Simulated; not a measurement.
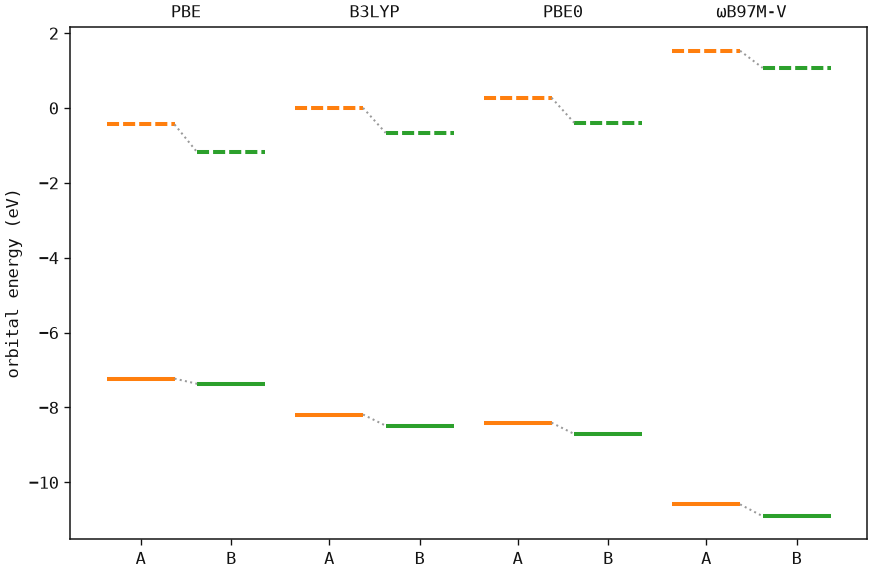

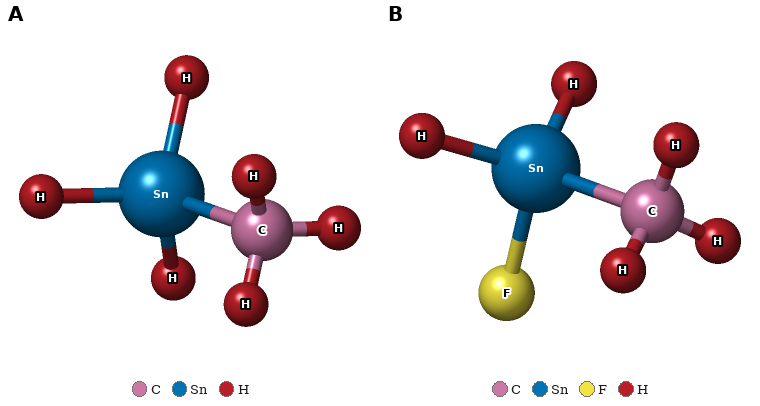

One change: A, CH₆Sn (SMILES [CH3][SnH3]), becomes B, CH₅FSn (SMILES [CH3][SnH2][F]). H on Sn is replaced by F. HOMO (solid) and LUMO (dashed) computed in def2-TZVPP at PBE0-D4/def2-TZVP geometries, both minima by their frequencies, gas phase. Empty levels above zero depend strongly on the basis.

Question: What does the change do to HOMO and LUMO?

Answer: PBE: the HOMO falls by 0.14 eV, the LUMO falls by 0.74 eV, and the separation goes from 6.79 to 6.19 eV. B3LYP: the HOMO falls by 0.30 eV, the LUMO falls by 0.67 eV, and the separation goes from 8.19 to 7.82 eV. PBE0: the HOMO falls by 0.30 eV, the LUMO falls by 0.67 eV, and the separation goes from 8.68 to 8.31 eV. ωB97M-V: the HOMO falls by 0.32 eV, the LUMO falls by 0.46 eV, and the separation goes from 12.12 to 11.98 eV.

Question: Do the functionals agree on the effect?

Answer: They agree on the direction for both levels; the HOMO shift lies between −0.32 and −0.14 eV and the LUMO shift between −0.74 and −0.46 eV, while the separations themselves differ by up to 5.8 eV between functionals.

Known limits of this run: core potentials past krypton; spin-orbit coupling is left out, and with Sn it can shift these values.
